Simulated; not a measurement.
## Na on Cu(100): change of the work function

How does one ordered layer of Na (hollow site) change the work function of Cu(100), and what dipole does each adsorbate carry?

Program: an electronic-structure code. Level of theory: plane-wave DFT, PBE, built-in PAW. Results are calculated unless marked as measured.

## 1. Set-up

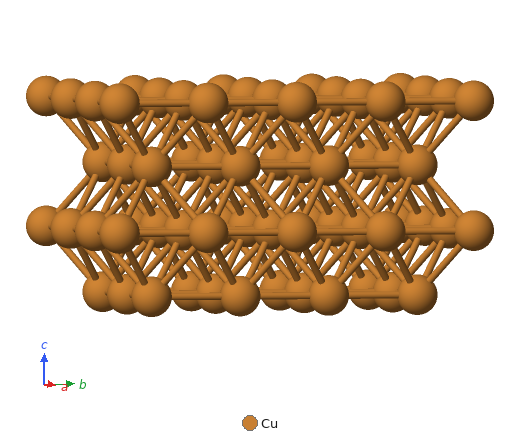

The starting structure, seen from the side, with the c axis up (copper orange). 3×4×1 cells are drawn. Some periodic images of atoms are drawn too.

The cell holds 4 atoms: 4 Cu. Cell: a = 2.553 Å, b = 2.553 Å, c = 23.415 Å, α = 90.0°, β = 90.0°, γ = 90.0°. Vacuum lies along c.

## 2. The clean slab

The bare slab comes first, as the zero from which every change is counted. The two lowest layers are held at bulk places and the upper ones relax. The dipole correction removes the false field that a one-sided slab makes across the periodic vacuum, so each face gets a flat vacuum level of its own.

input.yaml

```yaml
crystal:
  lattice:
    - [2.5526554801, 0.0, 0.0]
    - [0.0, 2.5526554801, 0.0]
    - [0.0, 0.0, 23.415]
  atoms:
    - { symbol: Cu, position: [0.5, 0.5, 0.3843689942] }
    - { symbol: Cu, position: [0.0, 0.0, 0.4614563314] }
    - { symbol: Cu, position: [0.5, 0.5, 0.5385436686] }
    - { symbol: Cu, position: [0.0, 0.0, 0.6156310058] }
kpoints:
  mp_grid: { grid: [12, 12, 1] }
hamiltonian:
  xc: pbe
scf:
  occupations: { method: fermi_dirac, width: 0.1 }
  convergence: { dr2_threshold: 1.0e-08 }
efield:
  axis: 3
  dipole_correction: true
  ramp_position: 0.97
  ramp_width: 0.06
relax:
  f_tol: 0.02
  max_steps: 60
  constraints: [{ sites: [0, 1] }]
output:
  write_potential: true
  write_density: true
  volumetric_format: npy
```

Command:

```console
$ dft run input.yaml --threads 4 --pin off --max-ram 6144MiB --backend cpu --events-out ev --progress --plain --runs-dir out
```

Numbers of over 12 decimals in the logs are rounded to 6 here.

Output:

```text
Engine: dft, aarch64-unknown-linux-gnu
Pseudopotentials: kind: paw
Pseudopotential: Cu, paw, valence charge 19, recommended cutoff 420 eV (normal), Cu.paw
Functional definition: PBE
  parameter kappa = 0.804
  parameter beta = 0.066725
  exchange = pbe_x(kappa = kappa, mu = beta*pi^2/3)
  correlation = pbe_c(beta = beta)
Crystal: 4 atoms, lattice volume = 152.573 Å³
Basis set: ecut = 420 eV, 3011 PW (Γ), exchange–correlation on 36×36×320 points (8 copies of the dense FFT grid, shifted against one another)
Bands: 46, of which v1, the nominal top of the filled ones, is band 38 counted from 1 (37 counted from 0)
Symmetry: 8 space group operations
k-points: 28 of 144
Non-local potential: Cu, projectors of the file, l = 0: 3, l = 1: 2, l = 2: 3, l = 3: 1
PAW form: soft (Blöchl's): semilocal exchange-correlation on the pseudo side does not see the compensation charge
PAW one-centre angular grid: Cu, 590 points (default); XC on 64 Gauss nodes
Initial density: superposition of atomic densities (neutral atoms: chi_scale 0, normalization atom), corrected by the library's trained network
Initial wavefunctions: pseudopotential atomic-orbital guess
Functional: x = pbe(κ = 0.804, μ = 0.219515), c = pbe(β = 0.066725)
SCF iter   1: F=—  HF=-26499.487320 eV  |F-HF|=—  |Δ(HF+E_count)|=         —  Δρ=1.44e-3  dr2=1.11e-2  ethr=1.77e-3  p=-0.000 e·Å  D=-7.17e-15 V/Å  ΔV_dip=0.00 eV  dr2_dipole=9.36e-9  V_vac-E_F(+/−)=4.49/4.49 eV  ⟨swp⟩=8.7  Hψ=5648  notcnv=0  defer=4
efield: sawtooth ramp at fractional position 0.9700 (set: `efield.ramp_position`, or a place that a band, a saddle search or an elastic batch's reference lends), width 0.0600; the density the first Hamiltonian is built on has a dipole p = -0.000 e·Å; the dipole correction subtracts the counter field D = -7.17e-15 V/Å, which shifts the + side's vacuum level by +0.00 eV against the − side's; the planar-averaged density in the ramp window peaks in size at 3.2e-5 e/Å³
preconditioner: auto → LDOS  [metal: Δε(μ)=0.060 eV  Ē_g=8.062 eV  σ=0.100 eV  W_gap=0.15  n_scr=18 (ndim 8)  ℏωp=19.9 eV  f_vac=0.639  D(μ)=1.29/eV (n_scr^D=8)  β→1.0]
SCF iter   2: F=—  HF=-26499.492234 eV  |F-HF|=—  |Δ(HF+E_count)|=   4.91e-3  Δρ=1.83e-3  dr2=4.23e-3  ethr=1.46e-5  p=-0.000 e·Å  D=-6.15e-6 V/Å  ΔV_dip=0.00 eV  dr2_dipole=8.99e-8  V_vac-E_F(+/−)=4.58/4.58 eV  ⟨swp⟩=2.9  Hψ=2867  notcnv=0  defer=39
SCF iter   3: F=—  HF=-26499.491934 eV  |F-HF|=—  |Δ(HF+E_count)|=   3.00e-4  Δρ=1.46e-3  dr2=1.64e-3  ethr=5.57e-6  p=-0.000 e·Å  D=-3.99e-5 V/Å  ΔV_dip=0.00 eV  dr2_dipole=2.09e-7  V_vac-E_F(+/−)=4.57/4.57 eV  ⟨swp⟩=2.5  Hψ=2210  notcnv=0  defer=39
SCF iter   4: F=—  HF=-26499.491508 eV  |F-HF|=—  |Δ(HF+E_count)|=   4.25e-4  Δρ=1.91e-4  dr2=1.24e-4  ethr=2.16e-6  p=0.000 e·Å  D=2.29e-5 V/Å  ΔV_dip=-0.00 eV  dr2_dipole=3.76e-9  V_vac-E_F(+/−)=4.57/4.57 eV  ⟨swp⟩=2.0  Hψ=1832  notcnv=0  defer=39
SCF iter   5: F=—  HF=-26499.491515 eV  |F-HF|=—  |Δ(HF+E_count)|=   6.70e-6  Δρ=1.10e-4  dr2=2.44e-5  ethr=1.63e-7  p=-0.000 e·Å  D=-1.13e-5 V/Å  ΔV_dip=0.00 eV  dr2_dipole=1.49e-9  V_vac-E_F(+/−)=4.58/4.58 eV  ⟨swp⟩=2.1  Hψ=1761  notcnv=0  defer=39
SCF iter   6: F=—  HF=-26499.491522 eV  |F-HF|=—  |Δ(HF+E_count)|=   7.00e-6  Δρ=1.05e-4  dr2=1.04e-5  ethr=3.21e-8  p=0.000 e·Å  D=2.18e-5 V/Å  ΔV_dip=-0.00 eV  dr2_dipole=1.22e-8  V_vac-E_F(+/−)=4.58/4.58 eV  ⟨swp⟩=2.0  Hψ=1843  notcnv=0  defer=39
SCF iter   7: F=—  HF=-26499.491515 eV  |F-HF|=—  |Δ(HF+E_count)|=   7.04e-6  Δρ=2.78e-5  dr2=8.10e-7  ethr=1.37e-8  p=0.000 e·Å  D=4.93e-6 V/Å  ΔV_dip=-0.00 eV  dr2_dipole=2.35e-11  V_vac-E_F(+/−)=4.58/4.58 eV  ⟨swp⟩=2.1  Hψ=1733  notcnv=0  defer=39
SCF iter   8: F=—  HF=-26499.491526 eV  |F-HF|=—  |Δ(HF+E_count)|=   1.13e-5  Δρ=2.01e-5  dr2=4.10e-7  ethr=1.07e-9  p=0.000 e·Å  D=3.53e-6 V/Å  ΔV_dip=-0.00 eV  dr2_dipole=2.39e-9  V_vac-E_F(+/−)=4.58/4.58 eV  ⟨swp⟩=2.0  Hψ=1851  notcnv=0  defer=39
SCF iter   9: F=—  HF=-26499.491526 eV  |F-HF|=—  |Δ(HF+E_count)|=   1.27e-7  Δρ=8.58e-6  dr2=8.09e-8  ethr=5.39e-10  p=0.000 e·Å  D=5.33e-7 V/Å  ΔV_dip=-0.00 eV  dr2_dipole=3.71e-10  V_vac-E_F(+/−)=4.58/4.58 eV  ⟨swp⟩=2.0  Hψ=1812  notcnv=0  defer=39
SCF iter  10: F=-26499.491526 eV  HF=-26499.491526 eV  |F-HF|=5.55e-8  |Δ(HF+E_count)|=   3.77e-8  Δρ=1.16e-6  dr2=1.64e-9  ethr=1.32e-11  p=0.000 e·Å  D=2.47e-7 V/Å  ΔV_dip=-0.00 eV  dr2_dipole=7.83e-12  V_vac-E_F(+/−)=4.58/4.58 eV  ⟨swp⟩=8.1  Hψ=9194  notcnv=0
SCF 1 converged in 10 iterations: F = -26499.491526 eV  dr2 = 1.64e-9
  greatest PAW one-centre occupation: 1.000 electrons in one spin orbital (limit 2), on the Cu atom at site 3 (counted from 0), in its partial waves of l = 0
relax step   1: F+E_penalty+E_count = -26499.49152650 eV  Δ(F+E_penalty+E_count) = +0.000e0 eV  max|allowed force component| = 2.181e-1 eV/Å  Δτ_max = 0.0000 Å  (10 SCF iters, accepted)
Initial density: handed on by an earlier stage of this run
Initial wavefunctions: those handed on with the density
iter 1 solved again at ethr=4.94e-7 eV; its pass at ethr=3.10e-3 eV (dr2=3.76e-4 eV) is discarded
SCF iter   1: F=—  HF=-26499.493642 eV  |F-HF|=—  |Δ(HF+E_count)|=         —  Δρ=7.18e-4  dr2=3.81e-4  ethr=4.94e-7  p=0.000 e·Å  D=6.55e-7 V/Å  ΔV_dip=-0.00 eV  dr2_dipole=5.33e-7  V_vac-E_F(+/−)=4.58/4.58 eV  ⟨swp⟩=2.8  Hψ=4247  notcnv=0  defer=52
efield: sawtooth ramp at fractional position 0.9700 (set: `efield.ramp_position`, or a place that a band, a saddle search or an elastic batch's reference lends), width 0.0600; the density the first Hamiltonian is built on has a dipole p = 0.000 e·Å; the dipole correction subtracts the counter field D = 6.55e-7 V/Å, which shifts the + side's vacuum level by -0.00 eV against the − side's; the planar-averaged density in the ramp window peaks in size at 2.3e-5 e/Å³
preconditioner: auto → LDOS  [metal: Δε(μ)=0.090 eV  Ē_g=8.129 eV  σ=0.100 eV  W_gap=0.22  n_scr=18 (ndim 8)  ℏωp=19.9 eV  f_vac=0.638  D(μ)=1.28/eV (n_scr^D=8)  β→1.0]
SCF iter   2: F=—  HF=-26499.493463 eV  |F-HF|=—  |Δ(HF+E_count)|=   1.80e-4  Δρ=1.93e-4  dr2=8.92e-5  ethr=4.94e-7  p=0.000 e·Å  D=2.69e-4 V/Å  ΔV_dip=-0.01 eV  dr2_dipole=1.27e-5  V_vac-E_F(+/−)=4.58/4.58 eV  ⟨swp⟩=2.1  Hψ=2198  notcnv=0  defer=52
SCF iter   3: F=—  HF=-26499.493458 eV  |F-HF|=—  |Δ(HF+E_count)|=   4.73e-6  Δρ=1.84e-4  dr2=3.53e-5  ethr=1.17e-7  p=0.000 e·Å  D=1.03e-4 V/Å  ΔV_dip=-0.00 eV  dr2_dipole=5.88e-7  V_vac-E_F(+/−)=4.58/4.58 eV  ⟨swp⟩=2.0  Hψ=1859  notcnv=0  defer=52
SCF iter   4: F=—  HF=-26499.493455 eV  |F-HF|=—  |Δ(HF+E_count)|=   2.82e-6  Δρ=9.12e-5  dr2=8.65e-6  ethr=4.64e-8  p=0.000 e·Å  D=1.63e-4 V/Å  ΔV_dip=-0.00 eV  dr2_dipole=1.04e-7  V_vac-E_F(+/−)=4.58/4.58 eV  ⟨swp⟩=2.0  Hψ=1849  notcnv=0  defer=52
SCF iter   5: F=—  HF=-26499.493458 eV  |F-HF|=—  |Δ(HF+E_count)|=   3.12e-6  Δρ=2.20e-5  dr2=5.03e-7  ethr=1.14e-8  p=0.000 e·Å  D=1.56e-4 V/Å  ΔV_dip=-0.00 eV  dr2_dipole=1.16e-8  V_vac-E_F(+/−)=4.58/4.58 eV  ⟨swp⟩=2.0  Hψ=1786  notcnv=0  defer=52
SCF iter   6: F=—  HF=-26499.493458 eV  |F-HF|=—  |Δ(HF+E_count)|=   2.31e-7  Δρ=1.23e-5  dr2=1.50e-7  ethr=6.62e-10  p=0.000 e·Å  D=1.63e-4 V/Å  ΔV_dip=-0.00 eV  dr2_dipole=2.72e-9  V_vac-E_F(+/−)=4.58/4.58 eV  ⟨swp⟩=2.0  Hψ=1850  notcnv=0  defer=52
SCF iter   7: F=-26499.493458 eV  HF=-26499.493458 eV  |F-HF|=7.91e-9  |Δ(HF+E_count)|=   8.22e-8  Δρ=2.24e-6  dr2=5.36e-9  ethr=1.32e-11  p=0.000 e·Å  D=1.65e-4 V/Å  ΔV_dip=-0.00 eV  dr2_dipole=5.96e-12  V_vac-E_F(+/−)=4.58/4.58 eV  ⟨swp⟩=8.1  Hψ=9402  notcnv=0
SCF 2 converged in 7 iterations: F = -26499.493458 eV  dr2 = 5.36e-9
  greatest PAW one-centre occupation: 1.000 electrons in one spin orbital (limit 2), on the Cu atom at site 0 (counted from 0), in its partial waves of l = 0
relax step   2: F+E_penalty+E_count = -26499.49345845 eV  Δ(F+E_penalty+E_count) = -1.932e-3 eV  max|allowed force component| = 1.395e-1 eV/Å  Δτ_max = 0.0117 Å  (7 SCF iters, accepted)
SCF iter   1: F=—  HF=-26499.495296 eV  |F-HF|=—  |Δ(HF+E_count)|=         —  Δρ=1.19e-3  dr2=9.92e-4  ethr=1.36e-5  p=0.000 e·Å  D=1.65e-4 V/Å  ΔV_dip=-0.00 eV  dr2_dipole=3.18e-9  V_vac-E_F(+/−)=4.58/4.58 eV  ⟨swp⟩=3.2  Hψ=3121  notcnv=0  defer=52
efield: sawtooth ramp at fractional position 0.9700 (set: `efield.ramp_position`, or a place that a band, a saddle search or an elastic batch's reference lends), width 0.0600; the density the first Hamiltonian is built on has a dipole p = 0.000 e·Å; the dipole correction subtracts the counter field D = 1.65e-4 V/Å, which shifts the + side's vacuum level by -0.00 eV against the − side's; the planar-averaged density in the ramp window peaks in size at 2.2e-5 e/Å³
preconditioner: auto → LDOS  [metal: Δε(μ)=0.088 eV  Ē_g=8.129 eV  σ=0.100 eV  W_gap=0.21  n_scr=18 (ndim 8)  ℏωp=19.9 eV  f_vac=0.638  D(μ)=1.29/eV (n_scr^D=8)  β→1.0]
SCF iter   2: F=—  HF=-26499.494825 eV  |F-HF|=—  |Δ(HF+E_count)|=   4.71e-4  Δρ=3.85e-4  dr2=2.55e-4  ethr=1.31e-6  p=0.000 e·Å  D=5.86e-4 V/Å  ΔV_dip=-0.01 eV  dr2_dipole=3.47e-5  V_vac-E_F(+/−)=4.57/4.58 eV  ⟨swp⟩=2.0  Hψ=2546  notcnv=0  defer=52
SCF iter   3: F=—  HF=-26499.494799 eV  |F-HF|=—  |Δ(HF+E_count)|=   2.58e-5  Δρ=4.05e-4  dr2=1.71e-4  ethr=3.36e-7  p=0.000 e·Å  D=4.58e-4 V/Å  ΔV_dip=-0.01 eV  dr2_dipole=3.20e-6  V_vac-E_F(+/−)=4.57/4.58 eV  ⟨swp⟩=2.2  Hψ=2080  notcnv=0  defer=52
SCF iter   4: F=—  HF=-26499.494776 eV  |F-HF|=—  |Δ(HF+E_count)|=   2.40e-5  Δρ=6.85e-5  dr2=6.36e-6  ethr=2.25e-7  p=0.000 e·Å  D=4.56e-4 V/Å  ΔV_dip=-0.01 eV  dr2_dipole=2.49e-7  V_vac-E_F(+/−)=4.57/4.58 eV  ⟨swp⟩=2.0  Hψ=1803  notcnv=0  defer=52
SCF iter   5: F=—  HF=-26499.494796 eV  |F-HF|=—  |Δ(HF+E_count)|=   2.04e-5  Δρ=2.59e-5  dr2=9.69e-7  ethr=8.37e-9  p=0.000 e·Å  D=4.76e-4 V/Å  ΔV_dip=-0.01 eV  dr2_dipole=9.11e-8  V_vac-E_F(+/−)=4.57/4.58 eV  ⟨swp⟩=2.9  Hψ=1992  notcnv=0  defer=52
SCF iter   6: F=—  HF=-26499.494796 eV  |F-HF|=—  |Δ(HF+E_count)|=   1.95e-7  Δρ=7.49e-6  dr2=6.43e-8  ethr=1.27e-9  p=0.000 e·Å  D=4.75e-4 V/Å  ΔV_dip=-0.01 eV  dr2_dipole=4.70e-9  V_vac-E_F(+/−)=4.57/4.58 eV  ⟨swp⟩=2.0  Hψ=1717  notcnv=0  defer=52
SCF iter   7: F=—  HF=-26499.494796 eV  |F-HF|=—  |Δ(HF+E_count)|=   2.25e-7  Δρ=3.81e-6  dr2=1.47e-8  ethr=1.32e-11  p=0.000 e·Å  D=4.89e-4 V/Å  ΔV_dip=-0.01 eV  dr2_dipole=1.12e-10  V_vac-E_F(+/−)=4.57/4.58 eV  ⟨swp⟩=9.8  Hψ=9018  notcnv=0
SCF iter   8: F=—  HF=-26499.494796 eV  |F-HF|=—  |Δ(HF+E_count)|=   7.59e-8  Δρ=3.61e-6  dr2=1.52e-8  ethr=1.32e-11  p=0.000 e·Å  D=4.94e-4 V/Å  ΔV_dip=-0.01 eV  dr2_dipole=3.72e-10  V_vac-E_F(+/−)=4.57/4.58 eV  ⟨swp⟩=9.1  Hψ=8386  notcnv=0
SCF iter   9: F=-26499.494796 eV  HF=-26499.494796 eV  |F-HF|=1.08e-9  |Δ(HF+E_count)|=   1.26e-8  Δρ=1.23e-6  dr2=2.58e-9  ethr=1.32e-11  p=0.000 e·Å  D=4.96e-4 V/Å  ΔV_dip=-0.01 eV  dr2_dipole=1.01e-10  V_vac-E_F(+/−)=4.57/4.58 eV  ⟨swp⟩=6.8  Hψ=8438  notcnv=0
SCF 3 converged in 9 iterations: F = -26499.494796 eV  dr2 = 2.58e-9
relax step   3: F+E_penalty+E_count = -26499.49479638 eV  Δ(F+E_penalty+E_count) = -1.338e-3 eV  max|allowed force component| = 2.096e-3 eV/Å  Δτ_max = 0.0196 Å  (9 SCF iters, accepted)
NSCF: frozen V_eff on 28 k-points
the band table was solved once a step of the walk had ended and its energy, with any forces and stress, was formed, with the checks that follow a solve (6803 applications of the Hamiltonian). They found nothing against the state; the energy, forces and stress were not computed again (output.eigenvalues in the input reference)
WARN: The output density's exchange-correlation potential varies sharply where the density is thin. Do not read a vacuum level from v_tot or v_xc, or from such a field of the output density. On a cell that repeats whose density bears no net charge and no dipole along the vacuum's axis use v_es (v_loc + v_h of the components); under efield.dipole_correction with no amplitude use v_es + v_field, which holds any externa [...]
SCF converged after 9 iterations
Free energy (F): -26499.494796 eV
Harris-Foulkes:  -26499.494796 eV  (|F-HF|=1.08e-9)
Internal energy: -26499.450325 eV  (E = F + TS)
E sigma→0 (E₀):  -26499.472561 eV
Entropy (-TS):   -0.044472 eV (-11.118 meV/atom)
Fermi energy:    2.077824 eV
Dipole field:    D = 0.000480 V/Å  (p = 0.000405 e·Å, saw-weighted, corrected)
Work function:   Φ+ = 4.5707 eV   Φ− = 4.5819 eV
Levels:          The Fermi level and band energies are counted from a zero that moves with the ramp; work functions are not
--- Per-component energies (eV) ---
  E_band       = -2536.166481
  E_kinetic    = 1198.309528
  E_local      = -168854.316736  (includes V_loc(G=0)·N_el)
  E_nonlocal   = 1567.140432
  E_hartree    = 82915.850747
  E_xc         = -355.051919
  E_vxc        = -457.887175  (∫ρ·V_xc dr)
  E_paw        = -6658.907342  (= ΣΔE_a)
  E_vpaw       = -1821.114881  (= ΣTr[D̂ρ^β])
  E_aug_tail   = 0.001125  (compensation charges beyond the density's cutoff)
  E_efield     = 0.000000  (sawtooth field / dipole correction)
  E_vefield    = -0.000313  (∫n·V_field dr)
  E_ewald      = 63687.523840
  E_smearing   = -0.044472  (= −TS)
  E_closure    = -0.000000  (closes the sum)
  Σ components = -26499.494796   (vs F -26499.494796, Δ=0.00e0)
--- Forces (eV/Å), atoms counted from 1 ---
  atom   1  Cu     0.00000000     0.00000000     0.10441413
  atom   2  Cu    -0.00000000     0.00000000    -0.10661282
  atom   3  Cu     0.00000000     0.00000000     0.00010979
  atom   4  Cu     0.00000000     0.00000000     0.00209603
  max |Σ_I F_I| component: 7.12e-6 eV/Å
--- Band table (eV; the first three rows and the last of 28) ---
  k-point 0: bands = [... 34 lower, 0.3997, 0.6183, 0.6474, 0.6474, 0.6479, 1.6164, 3.1949, 6.4525, ... 4 higher]
  k-point 1: bands = [... 34 lower, 0.4671, 0.5052, 0.5494, 0.6055, 0.6780, 1.9009, 3.5303, 6.6065, ... 4 higher]
  k-point 2: bands = [... 34 lower, 0.4625, 0.4862, 0.5546, 0.6159, 0.6727, 2.5350, 4.3478, 7.0666, ... 4 higher]
  k-point 27: bands = [... 34 lower, 1.0039, 1.0231, 4.5597, 4.5597, 6.7457, 6.7457, 9.5125, 9.5174, ... 4 higher]
--- Relaxed structure (3 steps of the walk, 3 accepted, 0 SCFs on fresh bases) ---
  F+E_penalty+E_count = -26499.49479638 eV   max|allowed force component| = 2.096e-3 eV/Å
  atoms:
    - { symbol: Cu, position: [0.5, 0.5, 0.384369] }
    - { symbol: Cu, position: [0.0, 0.0, 0.461456] }
    - { symbol: Cu, position: [0.5, 0.5, 0.539882] }
    - { symbol: Cu, position: [0, 0.0, 0.615758] }
```

Run time: 21 s. Hardware: 4 threads of Arm Neoverse V1, shared host; peak memory 0.5 GiB; 81 s of CPU time.

Relaxation path:

| step | energy less that of the first step (eV) | largest force component (eV/Å) |
| --- | --- | --- |
| 1 | 0.0000 | 0.2181 |
| 2 | -0.0019 | 0.1395 |
| 3 | -0.0033 | 0.0021 |

The run keeps the 8 symmetry operations that it works with, so distortions that break them were not tested.

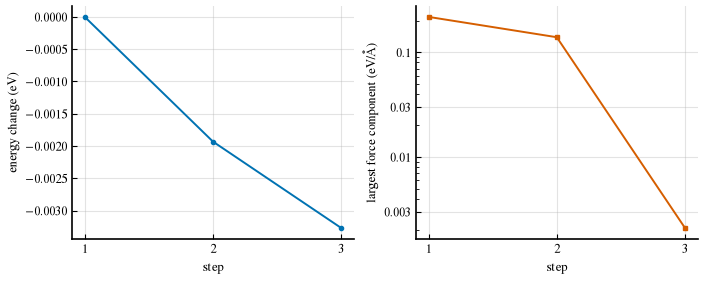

Energy and largest force along the relaxation.

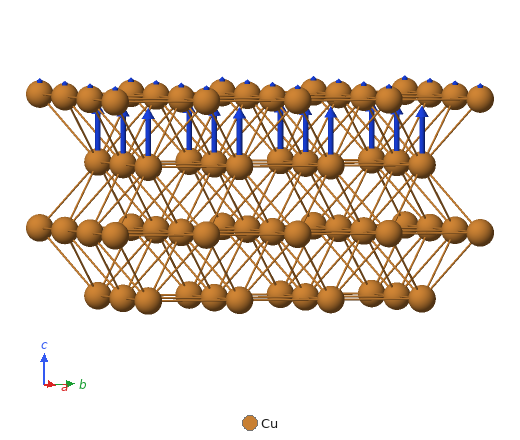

Displacements in the relaxation, exaggerated; the longest in the cell stands for 0.03 Å. 3×4×1 cells are drawn. Some periodic images of atoms are drawn too.

The atoms that moved most (Å):

| atom | dx | dy | dz | length |
| --- | --- | --- | --- | --- |
| Cu3 | 0.000 | 0.000 | 0.031 | 0.031 |

Numbers from this step:

| Item | Value |
| --- | --- |
| energy at zero smearing | -26499.4726 eV |
| work function, upper face | 4.571 eV |
| dipole along the normal | 4.05e-4 e·Å |

Running mean over 1.805 Å of the planar mean; the ramp of the sawtooth is left out. The electron's electrostatic potential energy less the Fermi level by z:

| z (Å) | electron's electrostatic potential energy less the Fermi level (eV) |
| --- | --- |
| 3 | 4.58 |
| 4 | 4.58 |
| 5 | 4.58 |
| 6 | 4.54 |
| 7 | 4.10 |
| 8 | -1.44 |
| 9 | -8.30 |
| 10 | -8.72 |
| 11 | -8.72 |
| 12 | -8.55 |
| 13 | -8.94 |
| 14 | -8.80 |
| 15 | -5.53 |
| 16 | 3.08 |
| 17 | 4.46 |
| 18 | 4.56 |
| 19 | 4.57 |
| 20 | 4.57 |

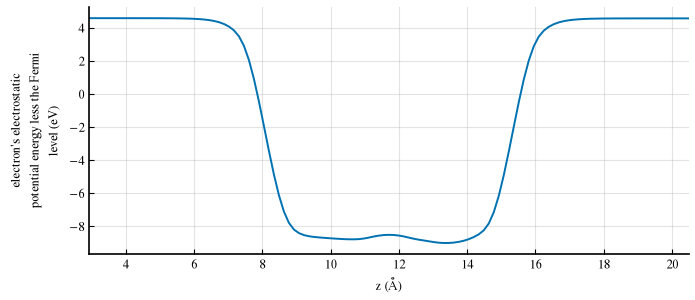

Electron's electrostatic potential energy less the Fermi level against z.

The relaxation took 3 steps and lowered the energy by 0.0033 eV; the largest force on the free atoms ends at 0.0021 eV/Å.

The work function of the upper face is 4.57 eV.

[end of part 1 of 2]

[Logs are printed without paths, hosts, clocks, repeated set-up lines and the standing remarks that a program may print on its own settings, such as how far it seeks lower states.]

[Hosts, paths, dates, database ids (printed as entryN), source tags and the programs' standing remarks are cut or masked in the printed files.]

[Maps of the electrostatic potential energy from the program leave out the sawtooth potential of an applied field or a dipole correction, so their vacuum need not be flat; planar profiles and work functions include it.]
